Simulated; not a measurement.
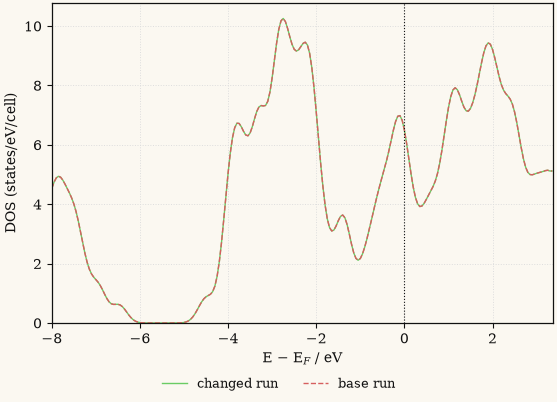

Densities of states of two runs on Pb7Se3, space group Cmmm (No. 65), 10 atoms in the cell, each from its own Fermi level, built from the levels of each run's k mesh with Gaussians 0.4 eV wide, which blur the band edges.

Base run: DFT with r2SCAN, PAW plane waves, no spin polarisation, 4×4×4 k mesh, 500 eV cutoff, Gaussian smearing of 0.041 eV.

The second run changes scf.convergence.dr2_threshold from the default to 1e-08 and scf.lower_state_search from the default to standard.

### What do the changes do to the electronic structure?

Almost nothing at this scale: the two curves lie nearly on top of each other. Both runs have no gap on their mesh. The free energy is unchanged within 0.1 meV an atom.

On the base run: The structure was built from a prototype or by substitution, so it need not be a known phase. The atoms aren't at rest in this cell (largest force 0.7 eV/Å), so the relaxed material can differ. Spin-orbit coupling is left out, which matters for Pb.

Run times: of two timed runs behind this (inputs of 10 atoms), the shorter took 1.7 min of wall time and the longer 1.9 min, on one thread (processor not recorded). Launch command: `dft run input.yaml --threads 1 --pin off --max-ram 2560MiB --backend cpu --events-out ev --progress --plain --runs-dir out`. The program was a development build.
